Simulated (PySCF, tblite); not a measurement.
# Si3H8: bond homolysis, part 2 of 3

tblite 0.8.0 and PySCF 2.14.0. Atoms count from 0.

### Step 10. Harmonic vibrations (Si₃H₇ radical, [SiH2][SiH2][SiH3]): PBE0-D3(BJ)/def2-SVP

What the job is given:

```
{"job": {"xc": "PBE0", "basis": "def2-SVP", "d3": "d3bj", "grid": 2, "kind": "hessian"}, "charge": 0, "multiplicity": 2}
Si     1.774964     0.759335    -0.020110
Si     0.190084    -0.946578    -0.060877
Si    -1.982881    -0.060229     0.057482
H      1.640785     1.720470    -1.160293
H      1.798504     1.512447     1.273663
H      0.430107    -1.861706     1.099196
H      0.343788    -1.728422    -1.328206
H     -2.210913     0.844417    -1.111052
H     -2.126576     0.732647     1.317010
H     -3.017683    -1.141109     0.043602
```

Standard output:

```text
coarse grid: 9216 points
cycle   1  E = -871.8716939963  dE = -3.075e-01  |g| = 8.567e-02  |ddm| = 1.950e+00
cycle   2  E = -871.8777985827  dE = -6.105e-03  |g| = 3.254e-02  |ddm| = 2.086e-01
cycle   3  E = -871.8787029307  dE = -9.043e-04  |g| = 1.289e-02  |ddm| = 7.663e-02
cycle   4  E = -871.8788679628  dE = -1.650e-04  |g| = 3.262e-03  |ddm| = 2.690e-02
cycle   5  E = -871.8788811318  dE = -1.317e-05  |g| = 1.026e-03  |ddm| = 8.684e-03
cycle   6  E = -871.8788827731  dE = -1.641e-06  |g| = 2.971e-04  |ddm| = 2.787e-03
final grid: 73384 points
cycle   7  E = -871.9856826332  dE = -3.902e-06  |g| = 3.432e-04  |ddm| = 8.762e-03
cycle   8  E = -871.9856826952  dE = -6.208e-08  |g| = 2.709e-04  |ddm| = 1.235e-03
cycle   9  E = -871.9856827569  dE = -6.167e-08  |g| = 3.556e-05  |ddm| = 4.854e-04
cycle  10  E = -871.9856827589  dE = -1.980e-09  |g| = 8.882e-06  |ddm| = 1.163e-04
cycle  11  E = -871.9856827590  dE = -1.442e-10  |g| = 3.983e-06  |ddm| = 3.680e-05
cycle  12  E = -871.9856827591  dE = -2.092e-11  |g| = 1.303e-06  |ddm| = 1.172e-05
converged SCF energy = -871.9856827591

mode    cm-1
  1      94.7
  2     102.7
  3     108.1
  4     304.9
  5     395.0
  6     423.1
  7     440.6
  8     461.2
  9     544.7
 10     586.5
 11     704.0
 12     707.6
 13     860.2
 14     899.6
 15     910.5
 16     932.2
 17     934.2
 18    2201.0
 19    2208.3
 20    2216.7
 21    2216.8
 22    2226.4
 23    2228.9
 24    2235.1
ZPE 149.192  H(298)-E 171.139  G(298)-E 66.290 kJ/mol  S 351.67 J/(mol K)
```

Run time: 2.9 min. Hardware: 1 thread of Arm Neoverse V1, shared host; peak memory 1.5 GiB.

Zero-point energy 149.19 kJ/mol (xTB gave 142.00).

### Step 11. Single point (Si₃H₇ radical, [SiH2][SiH2][SiH3]): M06-2X/def2-TZVP

Geometry: PBE0-D3(BJ)/def2-SVP.

The job, as its differences from that of step 10:

```diff
@@ -1,2 +1,2 @@
-{"job": {"xc": "PBE0", "basis": "def2-SVP", "d3": "d3bj", "grid": 2, "kind": "hessian"}, "charge": 0, "multiplicity": 2}
+{"job": {"kind": "sp", "xc": "M06-2X", "basis": "def2-TZVP", "grid": 3}, "charge": 0, "multiplicity": 2}
 Si     1.774964     0.759335    -0.020110
```

Standard output:

```text
coarse grid: 36544 points
cycle   1  E = -872.5532533971  dE = -2.838e-01  |g| = 1.333e-01  |ddm| = 1.524e+00
cycle   2  E = -872.5672280314  dE = -1.397e-02  |g| = 5.838e-02  |ddm| = 2.114e-01
cycle   3  E = -872.5692386805  dE = -2.011e-03  |g| = 1.820e-02  |ddm| = 8.141e-02
cycle   4  E = -872.5696954532  dE = -4.568e-04  |g| = 5.657e-03  |ddm| = 3.679e-02
cycle   5  E = -872.5697434825  dE = -4.803e-05  |g| = 2.410e-03  |ddm| = 1.058e-02
cycle   6  E = -872.5697563705  dE = -1.289e-05  |g| = 7.250e-04  |ddm| = 6.027e-03
cycle   7  E = -872.5697578343  dE = -1.464e-06  |g| = 2.632e-04  |ddm| = 2.116e-03
final grid: 126200 points
cycle   8  E = -872.5689825653  dE = -1.294e-05  |g| = 1.320e-03  |ddm| = 8.313e-03
cycle   9  E = -872.5689832127  dE = -6.475e-07  |g| = 5.135e-04  |ddm| = 1.435e-03
cycle  10  E = -872.5689833082  dE = -9.547e-08  |g| = 9.939e-05  |ddm| = 3.871e-04
cycle  11  E = -872.5689833303  dE = -2.213e-08  |g| = 4.282e-05  |ddm| = 2.409e-04
cycle  12  E = -872.5689833332  dE = -2.813e-09  |g| = 1.453e-05  |ddm| = 7.373e-05
converged SCF energy = -872.5689833332
```

Run time: 22 s. Hardware: 1 thread of Arm Neoverse V1, shared host; peak memory 0.8 GiB.

### Step 12. Optimising the geometry with GFN2-xTB

This step treats Si₃H₇ radical, labelled `[SiH3][SiH][SiH3]` (the label fixes atoms and charge, not where charge and spin sit).

What the job is given:

```
{"job": {"kind": "relax", "xc": "GFN2-xTB", "basis": "xTB"}, "charge": 0, "multiplicity": 2}
Si     1.819900     0.725400    -0.041300
Si     0.185300    -0.965800    -0.091800
Si    -1.925800    -0.032300     0.077000
H      3.182600     0.200200    -0.227600
H      1.522700     1.697400    -1.129100
H      1.716800     1.458400     1.259200
H      0.315700    -1.753800    -1.349600
H     -2.150800     0.890100    -1.091000
H     -2.040700     0.775600     1.327300
H     -3.018100    -1.076200     0.086200
```

Standard output:

```text
step      E/eV     max force
  0    -236.12111    0.724
  1    -236.15125    0.532
  2    -236.19819    0.504
  3    -236.20417    0.271
  4    -236.20990    0.147
  5    -236.21123    0.139
  6    -236.21430    0.185
  7    -236.21810    0.244
  8    -236.22412    0.293
  9    -236.22991    0.258
 10    -236.23393    0.191
 11    -236.23617    0.220
 12    -236.23820    0.225
 13    -236.24157    0.211
 14    -236.24609    0.199
 15    -236.25051    0.168
 16    -236.25309    0.092
 17    -236.25386    0.078
 18    -236.25444    0.086
 19    -236.25569    0.125
 20    -236.25760    0.195
 21    -236.26012    0.217
 22    -236.26230    0.160
 23    -236.26362    0.081
 24    -236.26416    0.067
 25    -236.26467    0.082
 26    -236.26547    0.089
 27    -236.26653    0.093
 28    -236.26772    0.107
 29    -236.26869    0.083
 30    -236.26937    0.053
 31    -236.26978    0.048
 32    -236.27016    0.058
 33    -236.27082    0.083
 34    -236.27190    0.094
 35    -236.27340    0.106
 36    -236.27480    0.095
 37    -236.27567    0.063
 38    -236.27600    0.034
 39    -236.27617    0.035
 40    -236.27639    0.045
 41    -236.27664    0.045
 42    -236.27693    0.047
 43    -236.27716    0.038
 44    -236.27728    0.022
 45    -236.27731    0.011
 46    -236.27732    0.008
```

The steps of the relaxation: (not every step is listed)

| step | energy from step 0 (eV) | largest force (eV/Å) |
| --- | --- | --- |
| 0 | 0.0000 | 0.7236 |
| 1 | -0.0301 | 0.5321 |
| 2 | -0.0771 | 0.5041 |
| 3 | -0.0831 | 0.2706 |
| 4 | -0.0888 | 0.1470 |
| 5 | -0.0901 | 0.1389 |
| 6 | -0.0932 | 0.1853 |
| 7 | -0.0970 | 0.2439 |
| 8 | -0.1030 | 0.2934 |
| 11 | -0.1151 | 0.2203 |
| 14 | -0.1250 | 0.1986 |
| 17 | -0.1328 | 0.0783 |
| 20 | -0.1365 | 0.1951 |
| 23 | -0.1425 | 0.0811 |
| 26 | -0.1444 | 0.0888 |
| 29 | -0.1476 | 0.0826 |
| 32 | -0.1491 | 0.0585 |
| 35 | -0.1523 | 0.1062 |
| 38 | -0.1549 | 0.0341 |
| 41 | -0.1555 | 0.0447 |
| 42 | -0.1558 | 0.0471 |
| 43 | -0.1561 | 0.0375 |
| 44 | -0.1562 | 0.0220 |
| 45 | -0.1562 | 0.0111 |
| 46 | -0.1562 | 0.0079 |

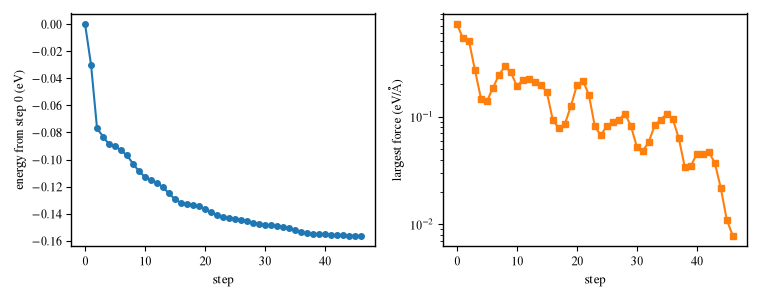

Energy and force, step by step.

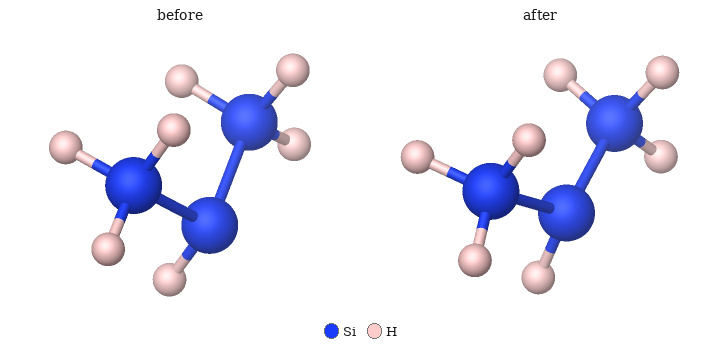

The geometry before (left) and after (right).

Distances of close pairs at the start and the end, largest changes first:

```csv
bond,before (Å),after (Å),change (Å)
Si0–Si1,2.353,2.294,-0.058
Si2–H9,1.511,1.467,-0.044
Si2–H7,1.505,1.471,-0.034
Si0–H5,1.496,1.468,-0.029
Si2–H8,1.493,1.468,-0.025
Si1–Si2,2.314,2.294,-0.020
Si0–H4,1.489,1.471,-0.017
Si1–H6,1.490,1.480,-0.010
```

The final coordinates are the input of the step that follows.

### Step 13. Infrared spectrum with GFN2-xTB

What the job is given:

```
{"job": {"kind": "ir", "xc": "GFN2-xTB", "basis": "xTB"}, "charge": 0, "multiplicity": 2}
Si     1.932606     0.755648    -0.086959
Si     0.135001    -0.669248    -0.135048
Si    -2.069446    -0.056798     0.035497
H      3.201103     0.031021    -0.215007
H      1.970334     1.810567    -1.112119
H      1.960539     1.458996     1.201083
H      0.305691    -1.680505    -1.202544
H     -2.603234     0.813223    -1.024350
H     -2.269391     0.681043     1.288326
H     -2.955546    -1.224994     0.070311
```

Standard output:

```text
mode    cm-1     km/mol
  1      48.4      0.22
  2      50.5      0.35
  3      90.1      1.91
  4     287.1     12.40
  5     370.9     19.14
  6     399.7     14.30
  7     416.0     14.59
  8     432.4     62.48
  9     472.2     34.19
 10     540.6     30.61
 11     601.0    455.18
 12     764.5   1132.91
 13     799.3    109.43
 14     806.5      2.95
 15     819.6    356.01
 16     840.3     31.62
 17     846.3    236.29
 18    2070.8    289.40
 19    2157.2      8.84
 20    2165.9    649.73
 21    2199.9     10.45
 22    2208.9    325.01
 23    2211.9    514.09
 24    2216.9    341.07
ZPE 142.456  H(298)-E 165.861  G(298)-E 58.542 kJ/mol  S 359.95 J/(mol K)
```

The strongest bands and the atoms that carry them (share of the mass-weighted mode):

```
cm⁻¹  km/mol                               atoms
 601   455.2                   H6 70 %, Si1 14 %
 764  1132.9  H8 18 %, H5 18 %, H9 15 %, H3 15 %
 820   356.0  H3 22 %, H9 18 %, H8 18 %, H5 17 %
2071   289.4                             H6 96 %
2166   649.7                    H7 48 %, H4 46 %
2209   325.0                    H8 46 %, H5 32 %
2212   514.1                    H9 53 %, H3 27 %
2217   341.1                    H3 58 %, H9 31 %
```

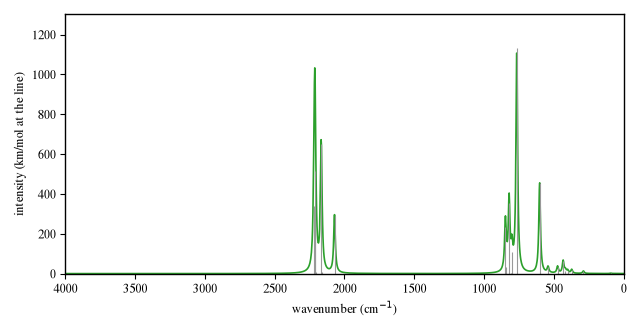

The infrared spectrum from these modes, unscaled. Lines are broadened to a width of 14 cm⁻¹ (Lorentzian).

### Step 14. Geometry optimisation at PBE0-D3(BJ)/def2-SVP

This step treats Si₃H₇ radical, labelled `[SiH3][SiH][SiH3]` (the label fixes atoms and charge, not where charge and spin sit).

The job, as its differences from that of step 13:

```diff
@@ -1,2 +1,2 @@
-{"job": {"kind": "ir", "xc": "GFN2-xTB", "basis": "xTB"}, "charge": 0, "multiplicity": 2}
+{"job": {"xc": "PBE0", "basis": "def2-SVP", "d3": "d3bj", "grid": 1, "kind": "geom"}, "charge": 0, "multiplicity": 2}
 Si     1.932606     0.755648    -0.086959
```

Standard output:

```text
step   0  E = -871.98405898  max force = 0.011269
step   1  E = -871.98843559  max force = 0.001664
step   2  E = -871.98864003  max force = 0.000957
step   3  E = -871.98872549  max force = 0.000838
step   4  E = -871.98874518  max force = 0.000249
step   5  E = -871.98875903  max force = 0.000176
optimisation converged
```

Run time: 24 s. Hardware: 1 thread of Arm Neoverse V1, shared host.

Along the way:

| step | energy from step 0 (eV) | largest force component (eV/Å) |
| --- | --- | --- |
| 0 | 0.0000 | 0.5795 |
| 1 | -0.1191 | 0.0856 |
| 2 | -0.1247 | 0.0492 |
| 3 | -0.1270 | 0.0431 |
| 4 | -0.1275 | 0.0128 |
| 5 | -0.1279 | 0.0091 |

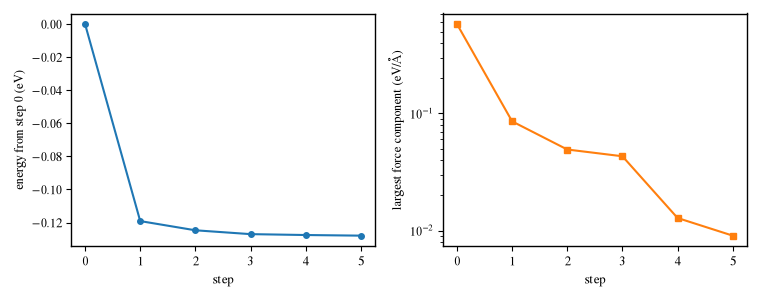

Energy and largest force along the relaxation.

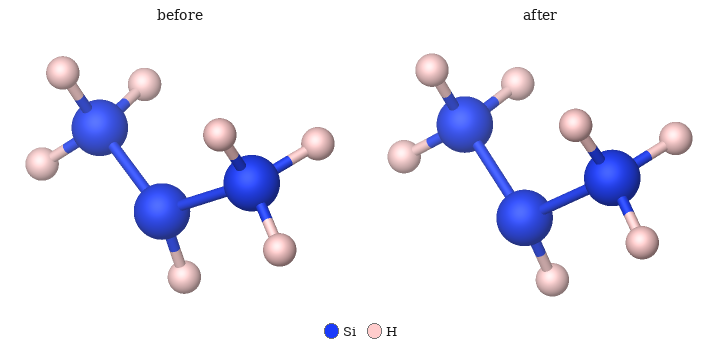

The geometry before (left) and after (right).

Distances of close pairs at the start and the end, largest changes first:

```csv
bond,before (Å),after (Å),change (Å)
Si1–Si2,2.294,2.332,+0.038
Si0–Si1,2.294,2.331,+0.037
Si0–H3,1.466,1.495,+0.028
Si2–H9,1.467,1.495,+0.028
Si2–H8,1.468,1.495,+0.027
Si0–H5,1.468,1.495,+0.027
Si0–H4,1.471,1.498,+0.027
Si2–H7,1.471,1.498,+0.027
```

The end geometry stands in the next job.

```
                         at the end point                 value
rotational constants (GHz, main isotopes)  10.878, 1.930, 1.715
                        dipole moment (D)                  0.08
                                     ⟨S²⟩                 0.754
```

### Step 15. Harmonic vibrations (Si₃H₇ radical, [SiH3][SiH][SiH3]): PBE0-D3(BJ)/def2-SVP

What the job is given:

```
{"job": {"xc": "PBE0", "basis": "def2-SVP", "d3": "d3bj", "grid": 2, "kind": "hessian"}, "charge": 0, "multiplicity": 2}
Si     1.863744     0.756979    -0.061453
Si     0.168752    -0.838234    -0.184771
Si    -2.004026    -0.031341     0.071238
H      3.201930     0.096367    -0.143811
H      1.759519     1.763849    -1.165749
H      1.751479     1.477646     1.243344
H      0.316370    -1.760807    -1.356190
H     -2.393661     0.871209    -1.059073
H     -2.080031     0.748352     1.344343
H     -2.976366    -1.164780     0.131985
```

Standard output:

```text
coarse grid: 9216 points
cycle   1  E = -871.8750100980  dE = -3.064e-01  |g| = 8.577e-02  |ddm| = 1.952e+00
cycle   2  E = -871.8805114577  dE = -5.501e-03  |g| = 3.830e-02  |ddm| = 2.186e-01
cycle   3  E = -871.8817192629  dE = -1.208e-03  |g| = 1.592e-02  |ddm| = 9.348e-02
cycle   4  E = -871.8819665713  dE = -2.473e-04  |g| = 2.315e-03  |ddm| = 3.214e-02
cycle   5  E = -871.8819752647  dE = -8.693e-06  |g| = 8.005e-04  |ddm| = 7.126e-03
final grid: 73384 points
cycle   6  E = -871.9887270201  dE = -4.453e-06  |g| = 5.803e-04  |ddm| = 8.746e-03
cycle   7  E = -871.9887272210  dE = -2.010e-07  |g| = 3.691e-04  |ddm| = 1.821e-03
cycle   8  E = -871.9887273296  dE = -1.086e-07  |g| = 5.752e-05  |ddm| = 6.787e-04
cycle   9  E = -871.9887273354  dE = -5.784e-09  |g| = 2.910e-05  |ddm| = 1.921e-04
cycle  10  E = -871.9887273366  dE = -1.238e-09  |g| = 5.808e-06  |ddm| = 8.204e-05
cycle  11  E = -871.9887273367  dE = -7.481e-11  |g| = 1.551e-06  |ddm| = 2.573e-05
converged SCF energy = -871.9887273367

mode    cm-1
  1      67.1
  2      70.2
  3      89.9
  4     306.2
  5     383.3
  6     432.9
  7     466.5
  8     490.5
  9     545.3
 10     571.5
 11     710.6
 12     854.5
 13     882.7
 14     924.7
 15     929.8
 16     932.1
 17     934.2
 18    2202.5
 19    2203.8
 20    2208.6
 21    2226.1
 22    2228.3
 23    2234.6
 24    2236.6
ZPE 150.326  H(298)-E 172.421  G(298)-E 67.208 kJ/mol  S 352.89 J/(mol K)
```

Wall time 3 min (1 thread of Arm Neoverse V1, shared host); peak memory 1.5 GiB.

Zero-point energy 150.33 kJ/mol (xTB gave 142.46).

### Step 16. Single point (Si3H7 radical, [SiH3][SiH][SiH3]): M06-2X/def2-TZVP

Geometry: PBE0-D3(BJ)/def2-SVP.

The job, as its differences from that of step 15:

```diff
@@ -1,2 +1,2 @@
-{"job": {"xc": "PBE0", "basis": "def2-SVP", "d3": "d3bj", "grid": 2, "kind": "hessian"}, "charge": 0, "multiplicity": 2}
+{"job": {"kind": "sp", "xc": "M06-2X", "basis": "def2-TZVP", "grid": 3}, "charge": 0, "multiplicity": 2}
 Si     1.863744     0.756979    -0.061453
```

Standard output:

```text
coarse grid: 36544 points
cycle   1  E = -872.5574061592  dE = -2.832e-01  |g| = 1.335e-01  |ddm| = 1.525e+00
cycle   2  E = -872.5707459248  dE = -1.334e-02  |g| = 5.882e-02  |ddm| = 1.936e-01
cycle   3  E = -872.5726983688  dE = -1.952e-03  |g| = 1.827e-02  |ddm| = 8.168e-02
cycle   4  E = -872.5730874274  dE = -3.891e-04  |g| = 5.178e-03  |ddm| = 3.265e-02
cycle   5  E = -872.5731215036  dE = -3.408e-05  |g| = 1.935e-03  |ddm| = 8.772e-03
cycle   6  E = -872.5731295331  dE = -8.030e-06  |g| = 4.937e-04  |ddm| = 4.971e-03
final grid: 126200 points
cycle   7  E = -872.5721779776  dE = -1.188e-05  |g| = 1.278e-03  |ddm| = 7.610e-03
cycle   8  E = -872.5721785408  dE = -5.632e-07  |g| = 4.988e-04  |ddm| = 1.177e-03
cycle   9  E = -872.5721786358  dE = -9.494e-08  |g| = 1.070e-04  |ddm| = 3.947e-04
cycle  10  E = -872.5721786562  dE = -2.042e-08  |g| = 5.026e-05  |ddm| = 2.140e-04
cycle  11  E = -872.5721786603  dE = -4.117e-09  |g| = 1.541e-05  |ddm| = 9.734e-05
converged SCF energy = -872.5721786603
```

It took 21 s on 1 thread of Arm Neoverse V1, shared host; peak memory 0.78 GiB.

### Step 17. Bond homolysis: M06-2X/def2-TZVP

This step combines the energies above: geometries from PBE0-D3(BJ)/def2-SVP, zero-point and thermal terms from PBE0-D3(BJ)/def2-SVP.

What the job is given:

```
{"job": {"kind": "bd", "cap": 8, "geom": {"xc": "PBE0", "basis": "def2-SVP", "d3": "d3bj", "grid": 1}, "hess": 1, "level": {"xc": "M06-2X", "basis": "def2-TZVP", "grid": 3}}, "charge": 0, "multiplicity": 1}
Si     1.803632     0.731490    -0.036046
Si     0.196077    -0.974478    -0.068789
Si    -1.943204    -0.024688     0.073809
H      3.185097     0.185555    -0.206997
H      1.525909     1.701220    -1.140424
H      1.727778     1.460121     1.267932
H      0.419990    -1.903095     1.084605
H      0.315282    -1.759592    -1.338583
H     -2.162201     0.881089    -1.096028
H     -2.049693     0.782414     1.328512
H     -3.008785    -1.073487     0.080860
```

Output (the driver's rows laid out field by field):

```text
homolysis bond by bond, M06-2X/def2-TZVP // PBE0-D3(BJ)/def2-SVP

row 1
  atoms                   0 3
  elements                Si H
  length                  1.4952
  fragments               formula H7Si3, charge 0, multiplicity 2, smiles [SiH2][SiH2][SiH3], kept yes, pieces 1, point_group C1, largest_spin Si 0.98; formula H, charge 0, multiplicity 2, smiles [H], kept yes, pieces 1
  electronic              376.13
  zero_kelvin             351.77
  enthalpy                357.58
  free_energy             322.38

row 2
  atoms                   0 1
  elements                Si Si
  length                  2.3443
  fragments               formula H3Si, charge 0, multiplicity 2, smiles [SiH3], kept yes, pieces 1, point_group C3v, largest_spin Si 1.013; formula H5Si2, charge 0, multiplicity 2, smiles [SiH2][SiH3], kept yes, pieces 1, point_group Cs, largest_spin Si 0.997
  electronic              306.56
  zero_kelvin             291.89
  enthalpy                295.54
  free_energy             247.52

row 3
  atoms                   1 6
  elements                Si H
  length                  1.4976
  fragments               formula H7Si3, charge 0, multiplicity 2, smiles [SiH3][SiH][SiH3], kept yes, pieces 1, point_group C1, largest_spin Si 0.98; formula H, charge 0, multiplicity 2, smiles [H], kept yes, pieces 1
  electronic              367.74
  zero_kelvin             344.51
  enthalpy                350.48
  free_energy             314.91
```

Wall time 11 min (1 thread of Arm Neoverse V1, shared host); peak memory 0.78 GiB.

Some single points behind these values are not shown above.

Dissociation energies (kJ/mol, gas phase, 298 K for the thermal columns):

```csv
bond,fragments,electronic,enthalpy,free energy
Si0–H3,[SiH2][SiH2][SiH3] + [H],376.1,357.6,322.4
Si0–Si1,[SiH3] + [SiH2][SiH3],306.6,295.5,247.5
Si1–H6,[SiH3][SiH][SiH3] + [H],367.7,350.5,314.9
```

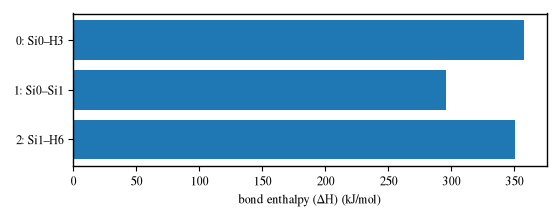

Dissociation energies, as enthalpies.

### Step 18. Single point (Si₃H₈): M06-L/ma-def2-TZVP

Geometry: PBE0-D3(BJ)/def2-SVP.

The job, as its differences from that of step 17:

```diff
@@ -1,2 +1,2 @@
-{"job": {"kind": "bd", "cap": 8, "geom": {"xc": "PBE0", "basis": "def2-SVP", "d3": "d3bj", "grid": 1}, "hess": 1, "level": {"xc": "M06-2X", "basis": "def2-TZVP", "grid": 3}}, "charge": 0, "multiplicity": 1}
+{"job": {"kind": "sp", "xc": "M06-L", "basis": "ma-def2-TZVP", "grid": 3, "scf": {"guess": "1e", "max_cycle": 100, "fallback": true}}, "charge": 0, "multiplicity": 1}
 Si     1.803632     0.731490    -0.036046
```

Standard output:

```text
final grid: 136008 points
cycle   1  E = -628.1954863389  dE =  1.315e+02  |g| = 1.882e+01  |ddm| = 8.331e+02
cycle   2  E = -775.2880488422  dE = -1.471e+02  |g| = 2.470e+01  |ddm| = 8.327e+02
cycle   3  E = -840.4974737397  dE = -6.521e+01  |g| = 1.574e+01  |ddm| = 1.822e+01
cycle   4  E = -842.6589784113  dE = -2.162e+00  |g| = 1.149e+01  |ddm| = 1.138e+01
cycle   5  E = -862.4990165550  dE = -1.984e+01  |g| = 5.601e+00  |ddm| = 8.899e+00
cycle   6  E = -841.9419907704  dE =  2.056e+01  |g| = 8.551e+00  |ddm| = 1.132e+01
cycle   7  E = -867.8526047718  dE = -2.591e+01  |g| = 4.052e+00  |ddm| = 8.151e+00
cycle   8  E = -873.1723995295  dE = -5.320e+00  |g| = 8.312e-01  |ddm| = 3.228e+00
cycle   9  E = -873.2545032342  dE = -8.210e-02  |g| = 3.676e-01  |ddm| = 9.953e-01
cycle  10  E = -873.2932964587  dE = -3.879e-02  |g| = 1.523e-01  |ddm| = 4.971e-01
cycle  11  E = -873.3011619841  dE = -7.866e-03  |g| = 2.816e-02  |ddm| = 1.402e-01
cycle  12  E = -873.3012873478  dE = -1.254e-04  |g| = 1.589e-02  |ddm| = 3.615e-02
cycle  13  E = -873.3013848224  dE = -9.747e-05  |g| = 3.288e-03  |ddm| = 1.573e-02
cycle  14  E = -873.3013880472  dE = -3.225e-06  |g| = 8.009e-04  |ddm| = 4.774e-03
cycle  15  E = -873.3013883100  dE = -2.628e-07  |g| = 1.242e-04  |ddm| = 1.286e-03
cycle  16  E = -873.3013883143  dE = -4.336e-09  |g| = 4.542e-05  |ddm| = 2.706e-04
converged SCF energy = -873.3013883143
```

Run time: 34 s. Hardware: 1 thread of Arm Neoverse V1, shared host; peak memory 0.73 GiB.

[end of part 2 of 3]
